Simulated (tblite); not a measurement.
## C$_{4}$H$_{7}$GeNOS: geometry relaxation

C$_{4}$H$_{7}$GeNOS, SMILES CSc1cno[c]1[GeH3], computed with GFN2-xTB geometry optimisation, gas phase (tblite 0.8.0).

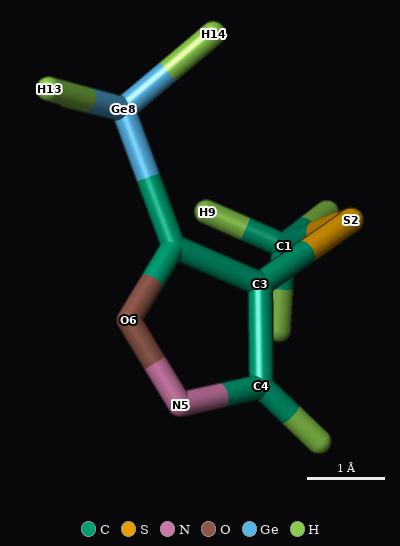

**Figure 1.** The starting structure (stick view, seen at a tilt; atoms are numbered from 1 in the order of the input). Sticks mark near contacts.

The input:
```
{"job": {"xc": "GFN2-xTB", "basis": "xTB", "kind": "relax"}, "charge": 0, "multiplicity": 1}
C     -1.836800    -1.343000    -0.131300
S     -1.222500    -0.510300     1.354500
C     -0.346500     0.752500     0.443000
C     -0.849500     1.988100     0.043600
N      0.112300     2.637600    -0.616900
O      1.156800     1.865100    -0.660900
C      0.935900     0.737400    -0.038000
Ge     2.209600    -0.693200     0.128100
H     -0.993300    -1.690400    -0.757200
H     -2.486000    -0.642400    -0.708200
H     -2.457400    -2.219400     0.166900
H     -1.843900     2.364900     0.245900
H      3.629500    -0.146700    -0.093000
H      2.106300    -1.320100     1.537500
H      1.881300    -1.772300    -0.935900
```

The first line tells a small driver script what to run in tblite; the rest is the geometry in Å.

Run on 1 CPU thread, shared host.

Run as:
```bash
OMP_NUM_THREADS=1 python <driver script> task.json out
```

What the program printed:
```
step      E/eV     max force
  0    -659.08045    2.678
  1    -659.24991    0.795
  2    -659.28897    0.492
  3    -659.30555    0.333
  4    -659.31218    0.239
  5    -659.31729    0.242
  6    -659.32151    0.178
  7    -659.32542    0.125
  8    -659.32768    0.097
  9    -659.32956    0.127
 10    -659.33113    0.113
 11    -659.33238    0.077
 12    -659.33329    0.076
 13    -659.33405    0.088
 14    -659.33473    0.072
 15    -659.33531    0.068
 16    -659.33589    0.097
 17    -659.33664    0.101
 18    -659.33755    0.083
 19    -659.33836    0.085
 20    -659.33889    0.075
 21    -659.33931    0.062
 22    -659.33988    0.074
 23    -659.34064    0.095
 24    -659.34135    0.084
 25    -659.34181    0.071
 26    -659.34210    0.069
 27    -659.34243    0.074
 28    -659.34289    0.081
 29    -659.34341    0.072
 30    -659.34381    0.047
 31    -659.34406    0.035
 32    -659.34406    0.035
 33    -659.34417    0.030
 34    -659.34438    0.028
 35    -659.34444    0.024
 36    -659.34452    0.017
 37    -659.34456    0.016
 38    -659.34461    0.020
 39    -659.34464    0.017
 40    -659.34467    0.014
 41    -659.34469    0.012
 42    -659.34471    0.012
 43    -659.34472    0.009
 44    -659.34474    0.010
 45    -659.34475    0.012
 46    -659.34478    0.013
 47    -659.34480    0.013
 48    -659.34483    0.013
 49    -659.34485    0.014
 50    -659.34487    0.014
 51    -659.34489    0.013
 52    -659.34493    0.019
 53    -659.34498    0.024
 54    -659.34504    0.022
 55    -659.34512    0.023
 56    -659.34520    0.022
 57    -659.34531    0.034
 58    -659.34544    0.042
 59    -659.34558    0.036
 60    -659.34573    0.032
 61    -659.34591    0.037
 62    -659.34616    0.045
 63    -659.34651    0.064
 64    -659.34692    0.062
 65    -659.34728    0.048
 66    -659.34757    0.039
 67    -659.34783    0.040
 68    -659.34786    0.081
 69    -659.34825    0.053
 70    -659.34847    0.036
 71    -659.34884    0.036
 72    -659.34914    0.048
 73    -659.34977    0.082
 74    -659.35072    0.105
 75    -659.35173    0.135
 76    -659.35246    0.180
 77    -659.35496    0.142
 78    -659.35678    0.087
 79    -659.35922    0.112
 80    -659.36221    0.125
 81    -659.36401    0.133
 82    -659.36506    0.083
 83    -659.36632    0.052
 84    -659.36687    0.043
 85    -659.36716    0.043
 86    -659.36737    0.037
 87    -659.36757    0.031
 88    -659.36774    0.023
 89    -659.36786    0.022
 90    -659.36793    0.019
 91    -659.36797    0.017
 92    -659.36800    0.015
 93    -659.36803    0.015
 94    -659.36807    0.023
 95    -659.36815    0.035
 96    -659.36828    0.045
 97    -659.36848    0.047
 98    -659.36871    0.042
 99    -659.36891    0.033
100    -659.36908    0.040
101    -659.36927    0.054
102    -659.36952    0.059
103    -659.36974    0.065
104    -659.36992    0.043
105    -659.37007    0.038
106    -659.37029    0.043
107    -659.37049    0.033
108    -659.37066    0.031
109    -659.37077    0.031
110    -659.37087    0.028
111    -659.37098    0.031
112    -659.37111    0.028
113    -659.37120    0.020
114    -659.37124    0.016
115    -659.37128    0.015
116    -659.37136    0.019
117    -659.37145    0.029
118    -659.37154    0.032
119    -659.37163    0.027
120    -659.37174    0.022
121    -659.37187    0.027
122    -659.37202    0.027
123    -659.37217    0.049
124    -659.37207    0.080
125    -659.37245    0.027
126    -659.37261    0.027
127    -659.37177    0.222
128    -659.37325    0.038
129    -659.37351    0.034
130    -659.36433    0.530
131    -659.37384    0.032
132    -659.37409    0.029
133    -659.36899    0.426
134    -659.37462    0.025
135    -659.37495    0.025
136    -659.37375    0.264
137    -659.37553    0.027
138    -659.37581    0.036
139    -659.37588    0.173
140    -659.37652    0.058
141    -659.37684    0.052
142    -659.37738    0.220
143    -659.37908    0.054
144    -659.37968    0.043
145    -659.37892    0.201
146    -659.38065    0.050
147    -659.38107    0.048
148    -659.38183    0.122
149    -659.38257    0.063
150    -659.38309    0.066
151    -659.38416    0.072
152    -659.38505    0.072
153    -659.38626    0.069
154    -659.38714    0.058
155    -659.38794    0.064
156    -659.38845    0.070
157    -659.38911    0.071
158    -659.38972    0.057
159    -659.39021    0.050
160    -659.39056    0.046
161    -659.39092    0.057
162    -659.39135    0.072
163    -659.39187    0.067
164    -659.39253    0.059
165    -659.39331    0.068
166    -659.39394    0.069
167    -659.39491    0.052
168    -659.39580    0.055
169    -659.39659    0.050
170    -659.39721    0.054
171    -659.39773    0.063
172    -659.39806    0.095
173    -659.39865    0.074
174    -659.39921    0.052
175    -659.39962    0.065
176    -659.40000    0.052
177    -659.40029    0.041
178    -659.40056    0.048
179    -659.40085    0.040
180    -659.40111    0.046
181    -659.40133    0.053
182    -659.40155    0.056
183    -659.40182    0.051
184    -659.40216    0.047
185    -659.40253    0.051
186    -659.40291    0.048
187    -659.40327    0.044
188    -659.40360    0.045
189    -659.40391    0.054
190    -659.40424    0.040
191    -659.40455    0.045
192    -659.40492    0.053
193    -659.40520    0.039
194    -659.40544    0.035
195    -659.40560    0.026
196    -659.40574    0.020
197    -659.40583    0.024
198    -659.40590    0.023
199    -659.40596    0.017
200    -659.40602    0.016
201    -659.40606    0.016
202    -659.40610    0.015
203    -659.40612    0.012
204    -659.40614    0.010
205    -659.40616    0.007
206    -659.40617    0.008
207    -659.40618    0.007
208    -659.40618    0.010
209    -659.40619    0.009
210    -659.40620    0.009
211    -659.40621    0.009
212    -659.40622    0.007
213    -659.40622    0.009
214    -659.40623    0.011
215    -659.40624    0.010
216    -659.40624    0.005
217    -659.40624    0.005
218    -659.40625    0.006
219    -659.40625    0.006
220    -659.40626    0.007
221    -659.40627    0.008
222    -659.40628    0.009
223    -659.40629    0.009
224    -659.40630    0.008
225    -659.40630    0.007
226    -659.40631    0.005
227    -659.40631    0.005
228    -659.40632    0.005
229    -659.40632    0.004
```

Trajectory as extended XYZ (Å, eV, eV/Å), 7 of the 12 frames kept, from step=0 to step=229:
```
15
Properties=species:S:1:pos:R:3:forces:R:3 step=0 energy=-659.08045
C    -1.8368   -1.3430   -0.1313   -0.7570  -0.5000  -0.6650
S    -1.2225   -0.5103    1.3545    0.4360   0.2250  -0.4250
C    -0.3465    0.7525    0.4430   -0.6620  -0.4230   0.5870
C    -0.8495    1.9881    0.0436    0.3910   0.8670  -0.4070
N     0.1123    2.6376   -0.6169   -2.5180   0.8130   0.4160
O     1.1568    1.8651   -0.6609    1.6110  -0.0900  -0.4940
C     0.9359    0.7374   -0.0380    0.0430  -1.3270   0.6290
Ge    2.2096   -0.6932    0.1281    0.7490  -0.6710   0.1070
H    -0.9933   -1.6904   -0.7572   -0.4110   0.2140   0.3560
H    -2.4860   -0.6424   -0.7082    0.5380  -0.4870   0.4070
H    -2.4574   -2.2194    0.1669    0.5400   0.6760  -0.0820
H    -1.8439    2.3649    0.2459    0.5010   0.1470  -0.2420
H     3.6295   -0.1467   -0.0930   -0.6190  -0.2310   0.0450
H     2.1063   -1.3201    1.5375   -0.0070   0.3140  -0.7110
H     1.8813   -1.7723   -0.9359    0.1660   0.4730   0.4800
15
Properties=species:S:1:pos:R:3:forces:R:3 step=41 energy=-659.34469
C    -1.8905   -1.4115   -0.1537    0.0040   0.0040   0.0060
S    -1.2675   -0.5049    1.2995   -0.0090   0.0040   0.0020
C    -0.3986    0.7662    0.4454    0.0030   0.0050   0.0090
C    -0.8149    2.0571    0.0492   -0.0030   0.0000  -0.0040
N     0.1500    2.6709   -0.5731    0.0030  -0.0050   0.0020
O     1.2121    1.8298   -0.6038   -0.0010   0.0020   0.0060
C     0.8995    0.6842    0.0078   -0.0010  -0.0060  -0.0100
Ge    2.2397   -0.7053    0.1269    0.0030  -0.0020  -0.0040
H    -1.0515   -1.7514   -0.7557    0.0040  -0.0020  -0.0010
H    -2.5431   -0.7626   -0.7304   -0.0010  -0.0020  -0.0070
H    -2.4482   -2.2595    0.2288    0.0020  -0.0030   0.0030
H    -1.7627    2.5316    0.2003   -0.0040   0.0040   0.0000
H     3.5583   -0.0734   -0.1241    0.0050   0.0010   0.0020
H     2.1600   -1.3260    1.4749   -0.0020  -0.0010  -0.0050
H     1.9530   -1.7369   -0.9138   -0.0030   0.0010   0.0000
15
Properties=species:S:1:pos:R:3:forces:R:3 step=83 energy=-659.36632
C    -1.6437   -1.5507   -0.0405    0.0210   0.0210  -0.0110
S    -1.5941   -0.2248    1.2088    0.0010  -0.0030  -0.0370
C    -0.5306    0.9130    0.3924    0.0110   0.0070   0.0280
C    -0.7750    2.2745    0.0890    0.0100  -0.0170  -0.0030
N     0.2633    2.8058   -0.4883   -0.0090  -0.0240  -0.0070
O     1.2067    1.8421   -0.5860   -0.0040  -0.0160   0.0080
C     0.7534    0.6991   -0.0507   -0.0010   0.0120   0.0370
Ge    2.0119   -0.7729   -0.0125    0.0040   0.0330   0.0020
H    -0.6302   -1.8845   -0.2590   -0.0300  -0.0090  -0.0120
H    -2.1347   -1.1759   -0.9356    0.0310  -0.0360   0.0220
H    -2.2180   -2.3652    0.3904   -0.0070   0.0500   0.0070
H    -1.6563    2.8526    0.2792    0.0080  -0.0200   0.0020
H     3.3794   -0.1929    0.0298   -0.0350  -0.0070  -0.0290
H     1.7430   -1.6020    1.1974   -0.0220   0.0060  -0.0180
H     1.8204   -1.6102   -1.2365    0.0240   0.0020   0.0090
15
Properties=species:S:1:pos:R:3:forces:R:3 step=124 energy=-659.37207
C    -1.5925   -1.5872    0.0172    0.0080  -0.0120  -0.0290
S    -1.7139   -0.1605    1.1411    0.0190  -0.0050  -0.0100
C    -0.5680    0.9317    0.3862   -0.0090   0.0260   0.0220
C    -0.7731    2.3041    0.1015    0.0320   0.0370   0.0050
N     0.2848    2.8194   -0.4524    0.0040   0.0290  -0.0050
O     1.2043    1.8366   -0.5531    0.0020  -0.0050   0.0210
C     0.7168    0.6943   -0.0400   -0.0220  -0.0140  -0.0020
Ge    1.9791   -0.7698   -0.0743    0.0110  -0.0130  -0.0210
H    -0.6168   -2.0657    0.1110   -0.0730   0.0330  -0.0070
H    -1.7652   -1.2494   -1.0028    0.0150  -0.0410   0.0600
H    -2.3782   -2.2722    0.3243    0.0440   0.0120  -0.0320
H    -1.6377    2.9046    0.2957   -0.0290  -0.0280  -0.0070
H     3.3360   -0.1666   -0.0282   -0.0250  -0.0220   0.0010
H     1.7336   -1.6700    1.0909    0.0220   0.0280  -0.0060
H     1.7862   -1.5413   -1.3389    0.0030  -0.0260   0.0100
15
Properties=species:S:1:pos:R:3:forces:R:3 step=145 energy=-659.37892
C    -1.5002   -1.6065    0.0263    0.0290  -0.0680  -0.0630
S    -1.8568   -0.1122    0.9994    0.0480  -0.0130  -0.0480
C    -0.6301    0.9573    0.3591   -0.0100   0.0270  -0.0220
C    -0.7630    2.3570    0.1753    0.0080  -0.0010  -0.0230
N     0.3159    2.8546   -0.3531    0.0240  -0.0300   0.0150
O     1.1802    1.8359   -0.5331    0.0100  -0.0350   0.0190
C     0.6340    0.6784   -0.1058    0.0130   0.0270   0.0650
Ge    1.8948   -0.7948   -0.1349    0.0170   0.0010  -0.0180
H    -0.6219   -2.1229    0.4248   -0.1660   0.0670  -0.0520
H    -1.3376   -1.3166   -1.0147   -0.0570  -0.0800   0.1750
H    -2.3839   -2.2375    0.1130    0.1370   0.0400  -0.0310
H    -1.5981    2.9817    0.4170   -0.0130  -0.0170  -0.0010
H     3.2320   -0.1615   -0.2735   -0.0120  -0.0310  -0.0060
H     1.7963   -1.5652    1.1449    0.0080   0.0550  -0.0320
H     1.6339   -1.7397   -1.2666   -0.0360   0.0580   0.0230
15
Properties=species:S:1:pos:R:3:forces:R:3 step=187 energy=-659.40327
C    -1.4808   -1.6509    0.0451   -0.0180   0.0000  -0.0050
S    -2.0340   -0.0445    0.6826    0.0150   0.0150  -0.0350
C    -0.6841    0.9808    0.2575    0.0000   0.0090   0.0280
C    -0.7439    2.3973    0.1809    0.0030  -0.0110  -0.0170
N     0.4167    2.8908   -0.1355   -0.0320   0.0030   0.0030
O     1.2654    1.8564   -0.2781   -0.0370  -0.0100   0.0160
C     0.6261    0.6891   -0.0404   -0.0150  -0.0040  -0.0100
Ge    1.8604   -0.7945   -0.1860    0.0280  -0.0110  -0.0080
H    -0.6160   -2.0017    0.6075   -0.0430   0.0020  -0.0100
H    -1.2472   -1.5560   -1.0126    0.0150   0.0100   0.0130
H    -2.3182   -2.3302    0.1776    0.0320   0.0080   0.0240
H    -1.5936    3.0298    0.3423    0.0320  -0.0180   0.0110
H     3.1606   -0.1747   -0.5405    0.0230  -0.0110  -0.0010
H     1.9596   -1.5226    1.1168   -0.0090   0.0150  -0.0190
H     1.4245   -1.7611   -1.2391    0.0040   0.0030   0.0110
15
Properties=species:S:1:pos:R:3:forces:R:3 step=229 energy=-659.40632
C    -1.4765   -1.6585    0.0711   -0.0010  -0.0040   0.0010
S    -2.0987   -0.0151    0.5144   -0.0010   0.0030   0.0010
C    -0.7029    0.9854    0.2056    0.0020  -0.0020  -0.0010
C    -0.7375    2.4048    0.1997    0.0010   0.0000  -0.0010
N     0.4402    2.8949   -0.0471    0.0010   0.0010   0.0020
O     1.2774    1.8551   -0.2110   -0.0010   0.0000  -0.0020
C     0.6123    0.6858   -0.0621    0.0010  -0.0020   0.0020
Ge    1.8535   -0.7926   -0.2304   -0.0010   0.0010   0.0020
H    -0.6479   -1.9307    0.7223    0.0000   0.0010   0.0000
H    -1.1702   -1.6595   -0.9719    0.0000   0.0020   0.0000
H    -2.3058   -2.3437    0.2174    0.0010   0.0000   0.0000
H    -1.5816    3.0413    0.3688   -0.0010   0.0000  -0.0010
H     3.1524   -0.1760   -0.5967    0.0020   0.0010  -0.0020
H     1.9697   -1.5179    1.0716   -0.0020   0.0000  -0.0010
H     1.4112   -1.7654   -1.2737    0.0010  -0.0010   0.0000
```

Summary:

```csv
quantity,value
outcome,converged
total energy,−659.4063 eV
wall time,1.3 s
peak memory,0.86 GiB
```

Hardware: one thread of Arm Neoverse V2. The machine was shared with other jobs.
